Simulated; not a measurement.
**Frequency calculation of SiHCl2O2**

- system: SiHCl2O2, multiplicity 2
- method: HF/STO-3G, UHF

The geometry was optimised with HF/STO-3G. Figures and captions count atoms from 1; the log counts them from 0 in places.

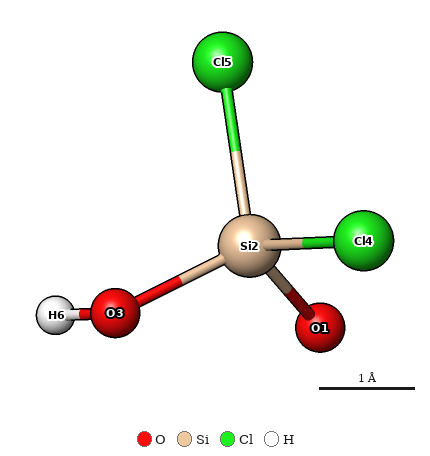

The structure (ball-and-stick view, seen at a tilt; atoms are numbered from 1 in the order of the input). Bond lengths as drawn: Cl–Si 2.07 to 2.08 Å, H–O 0.98 Å and O–Si 1.65 to 1.71 Å.

## Input file
```yaml
crystal:
  periodic: [false, false, false]
  atoms:
    - {symbol: O, position_ang: [-1.276796, 0.071260, 1.281753]}
    - {symbol: Si, position_ang: [-0.278017, 0.041860, -0.103689]}
    - {symbol: O, position_ang: [1.059130, -0.897609, 0.129437]}
    - {symbol: Cl, position_ang: [-1.262593, -0.762853, -1.737877]}
    - {symbol: Cl, position_ang: [0.211008, 2.025109, -0.493932]}
    - {symbol: H, position_ang: [1.589268, -0.541867, 0.878108]}
basis:
  gaussian:
    orbitals: STO-3G
magnetization:
  spin_polarized: true
  initial_magnetization: 1
hamiltonian:
  xc: hf
phonons:
  temperatures: {t_min: 298.15, t_max: 298.15, t_step: 1}
```

Hardware: 1 thread of Arm Neoverse V2, 24 GiB of memory available, shared host.

Launched with:
```bash
dft run molecule.yaml --threads 1 --pin off --max-ram 3480MiB --events-out events.jsonl --progress --plain --runs-dir runs
```

## The program's output
```
Functional definition: HF
  name "HF"
  exchange = exact_x
  correlation = 0
501 factors; integrals over basis functions are off by at most 5.6e-6 eV
mean field evaluation 1: about -36544.5957 eV, gradient 2.1e1 eV
mean field evaluation 2: about -36544.6486 eV, gradient 2.1e1 eV
mean field evaluation 4: about -36549.0226 eV, gradient 1.4e0 eV
mean field evaluation 8: about -36549.0684 eV, gradient 5.3e-2 eV
mean field evaluation 16: about -36549.0669 eV, gradient 5.0e-6 eV
mean field evaluation 32: about -36549.0209 eV, gradient 1.4e-2 eV
mean field evaluation 64: about -36548.9361 eV, gradient 1.4e0 eV
mean field -36549.06687659 eV, -1343.1534338675 hartree, gradient 5.0e-6 eV, S^2 0.756430; 3 other end points of the search recorded, 0 dependent functions left out
the calculation of the forces begins
reference -36549.06687659 eV, -1343.1534338675 hartree; 33, 32 occupied and 5, 6 virtual orbitals, 501 factors
these checks for a lower state are left out or cut short: stability, starts, cluster_reference, orbital_swaps, neighbouring_geometries, increment
501 factors; integrals over basis functions are off by at most 5.6e-6 eV
mean field -36549.06683819 eV, -1343.1534324560 hartree, gradient 1.8e-6 eV, S^2 0.756372; 0 other end points of the search recorded, 0 dependent functions left out
[... from here on the field's lines of each further geometry are left out, up to the last ...]
the calculation of the forces begins
reference -36549.06676219 eV, -1343.1534296634 hartree; 33, 32 occupied and 5, 6 virtual orbitals, 501 factors
these checks for a lower state are left out or cut short: stability, starts, cluster_reference, orbital_swaps, neighbouring_geometries, increment
501 factors; integrals over basis functions are off by at most 5.6e-6 eV
mean field -36549.06676211 eV, -1343.1534296603 hartree, gradient 2.3e-6 eV, S^2 0.756431; 0 other end points of the search recorded, 0 dependent functions left out
the calculation of the forces begins
reference -36549.06676211 eV, -1343.1534296603 hartree; 33, 32 occupied and 5, 6 virtual orbitals, 501 factors
Total energy: -36549.06687659 eV, -1343.1534338675 hartree
Atom 0 at    -1.276796     0.071260     1.281753 Å, force    -0.000371    -0.000008     0.000214 eV/Å
Atom 1 at    -0.278017     0.041860    -0.103689 Å, force     0.000852    -0.000494     0.000025 eV/Å
Atom 2 at     1.059130    -0.897609     0.129437 Å, force    -0.000232    -0.000036    -0.000232 eV/Å
Atom 3 at    -1.262593    -0.762853    -1.737877 Å, force     0.000020     0.000099     0.000170 eV/Å
Atom 4 at     0.211008     2.025109    -0.493932 Å, force     0.000017     0.000220    -0.000092 eV/Å
Atom 5 at     1.589268    -0.541867     0.878108 Å, force    -0.000286     0.000219    -0.000085 eV/Å
Dipole moment:     0.264800    -0.116254     0.548326 e Å
Vibrations: 136.58 159.07 223.93 262.43 288.96 291.06 550.06 708.52 898.77 998.48 1270.88 4280.21 cm⁻¹, zero-point energy 0.624196 eV
```

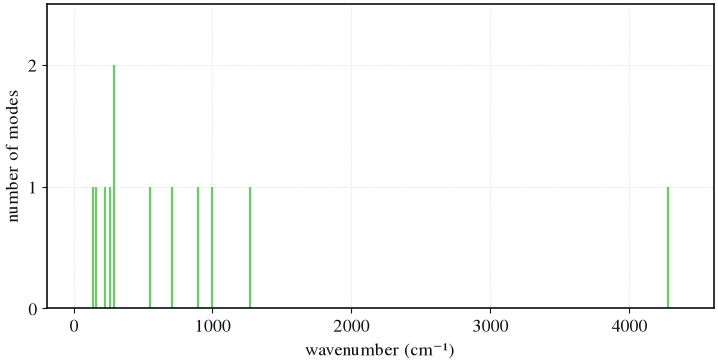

Harmonic vibrational wavenumbers from the force constants; neighbouring modes closer than 19 cm⁻¹ are counted in one stick. 12 modes from 137 to 4280 cm⁻¹, none imaginary.

## Key numbers

| quantity | value |
| --- | --- |
| outcome | converged |
| total energy | −1343.153434 hartree |
| basis functions | 38 |
| largest force | 0.001 eV/Å |
| ⟨S²⟩ | 0.756 |
| zero-point energy | 0.022939 hartree |
| dipole moment | 2.98 D |
| wavenumbers, lowest and highest | 137 and 4280 cm⁻¹ |
| wall time | 23 s |
| peak memory | 0.11 GiB |
